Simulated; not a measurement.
## Run report: Mo₂Ir, geometry relaxation

System: Mo₂Ir (P6/mmm, 3 atoms in the cell).
Method: DFT, PBE, plane waves, norm-conserving potentials, spin-orbit coupling.

The structure was made by swapping elements on the sites of another compound; it need not be a known phase.

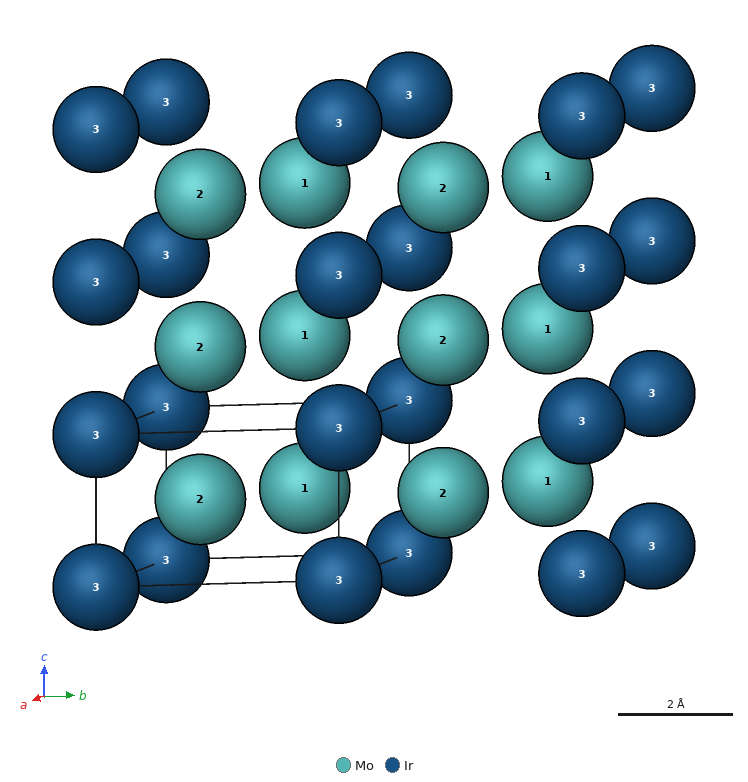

Fig. 1: The structure as given in the input (spheres-only view of the cell of the calculation, repeated 1 × 2 × 3, seen slightly off an axis; atoms are numbered from 1 in the order of the input).

## The input
```yaml
crystal:
  lattice:
    - [4.4243182791, 0.0, 0.0]
    - [-2.2121591395, 3.8315720241, 0.0]
    - [0.0, 0.0, 2.71763224]
  atoms:
    - { symbol: Mo, position: [0.3333333333, 0.6666666667, 0.5] }
    - { symbol: Mo, position: [0.6666666667, 0.3333333333, 0.5] }
    - { symbol: Ir, position: [0.0, 0.0, 0.0] }
basis:
  ecutwfc: 420
kpoints:
  mp_grid: { grid: [12, 12, 16] }
hamiltonian:
  xc: pbe
  pseudopotentials: { kind: nc }
scf:
  occupations: { method: gaussian, width: 0.1 }
  max_iter: 50
output:
  forces: true
  eigenvalues: true
  stress: true
relax:
  adjacent_minimum: "off"
  f_tol: 0.01
  max_steps: 80
  cell: { stress_tol: 0.05 }
magnetization:
  spin_polarized: true
  spin_orbit: true
```

Machine: 1 thread of Arm Neoverse V1, 24 GiB of memory available, shared host.

Launch command:
```bash
dft run input.yaml --threads 1 --pin off --max-ram 2560MiB --backend cpu --events-out ev --progress --plain --runs-dir out
```

## Output
```
Error: 2 input errors — fix all and re-run
  1. inconsistent input (magnetization.spin_orbit, magnetization.noncollinear): true requires noncollinear: true — spin–orbit coupling acts on 2-spinor wavefunctions; set both flags
  2. inconsistent input (magnetization.spin_orbit, hamiltonian.pseudopotentials.kind): true requires a fully-relativistic hamiltonian.pseudopotentials.kind (nc_fr or paw_fr), or kind: all_electron without datasets and paw, which then solves Dirac's equation on LAPW. paw_fr resolves this project's PAW files (source: dft) by j as it reads them
```

## Outcome

- outcome: refused by the program
- space group (tolerance 0.01 Å): P6/mmm (191)

## What went wrong

A setting was made wrong on purpose: spin-orbit coupling on scalar files (`magnetization` and `hamiltonian.pseudopotentials`). The program refused the input: “2 input errors — fix all and re-run 1. inconsistent input (magnetization.spin_orbit, magnetization.noncollinear): true requires noncollinear: true — spin–orbit coupling acts on 2-spinor wavefunctions; set both flags 2 …”

Cost: the run behind this (3 atoms in its input) lasted 0.02 s of wall time on one thread of Arm Neoverse V1. The machine was shared, and the program was a development build.
